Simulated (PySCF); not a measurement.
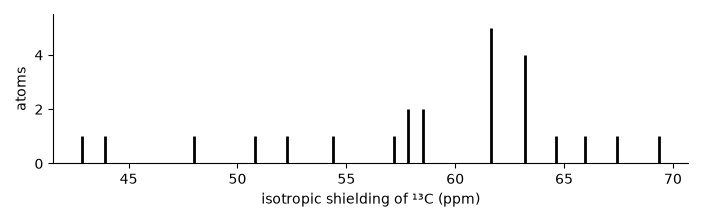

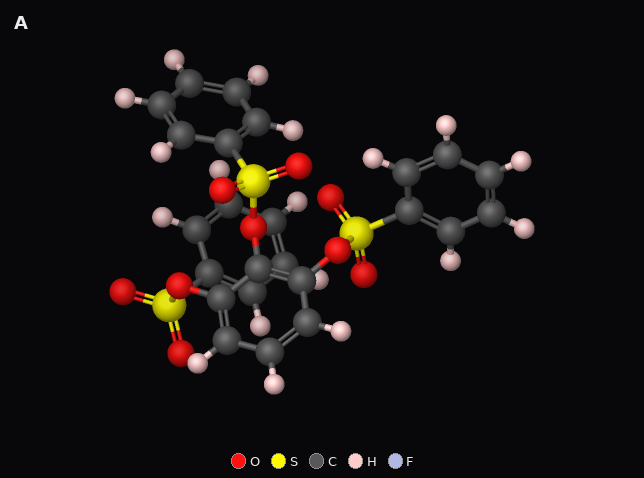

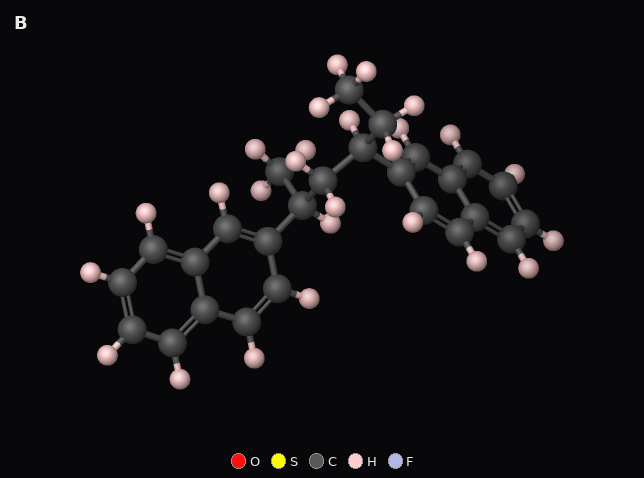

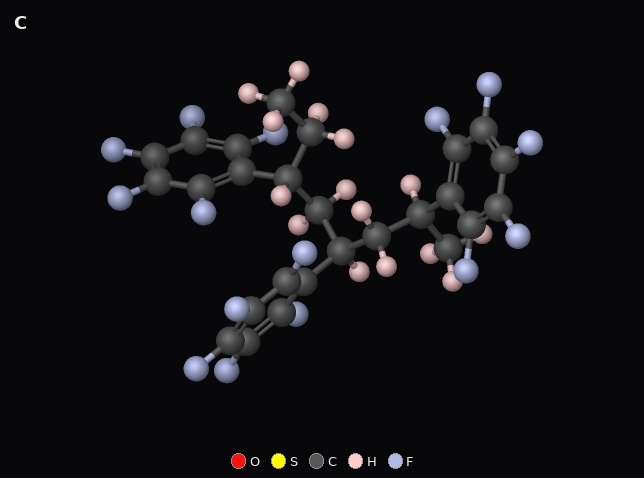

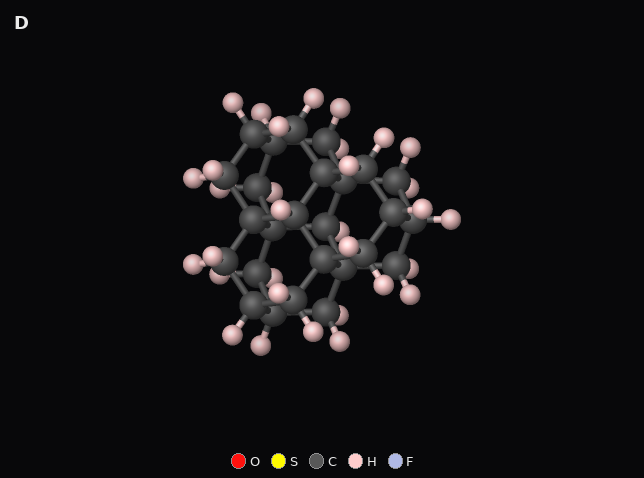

The sticks are computed shieldings of one of the molecules, for one fixed geometry (GFN2-xTB) without averaging over rotations. Low shielding means a high chemical shift. Method: GIAO KT3/pcSseg-1 NMR shielding, non-relativistic, gas phase (PySCF 2.14.0).

> Match the spectrum to a structure.

A, `O=S(=O)(Oc1cccc(OS(=O)(=O)c2ccccc2)c1OS(=O)(=O)c1ccccc1)c1ccccc1`. Its 24 C atoms give lines at 42.9, 43.9, 48.0, 50.8, 52.3, 54.4, 57.2, 57.8 (2 atoms), 58.5 (2 atoms), 61.6 (5 atoms), 63.2 (4 atoms), 64.6, 66.0, 67.4, 69.4 ppm.

Run times: 4 timed runs behind this (KT3/pcSseg-1 NMR shielding; inputs of 52 to 58 atoms) took 81 s to 2.5 min of wall time each, on 2 to 4 threads of Arm Neoverse N1. The hosts were shared with other jobs.
